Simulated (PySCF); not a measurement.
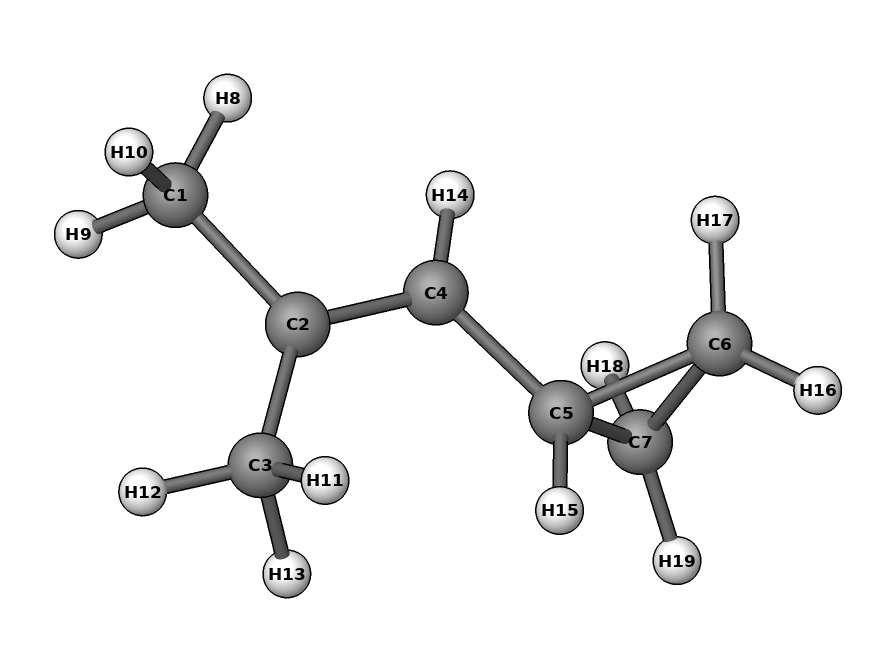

The questions are on isotropic NMR shieldings of the H atoms. Geometry: a frame of a GFN2-xTB molecular-dynamics simulation, not a minimum. Properties computed with GIAO PBE0/pcSseg-1 NMR shielding, non-relativistic, gas phase (PySCF 2.14.0).

List the isotropic NMR shieldings of the H atoms.

```json
{"atom": "H8", "σ (ppm)": "29.55"}
{"atom": "H9", "σ (ppm)": "30.31"}
{"atom": "H10", "σ (ppm)": "28.17"}
{"atom": "H11", "σ (ppm)": "31.21"}
{"atom": "H12", "σ (ppm)": "30.80"}
{"atom": "H13", "σ (ppm)": "28.73"}
{"atom": "H14", "σ (ppm)": "26.44"}
{"atom": "H15", "σ (ppm)": "29.82"}
{"atom": "H16", "σ (ppm)": "30.95"}
{"atom": "H17", "σ (ppm)": "31.67"}
{"atom": "H18", "σ (ppm)": "31.62"}
{"atom": "H19", "σ (ppm)": "30.26"}
```

Run time: the PBE0/pcSseg-1 NMR shielding run behind this (19 atoms in its input) needed 62 s of wall time on one thread (processor not recorded).
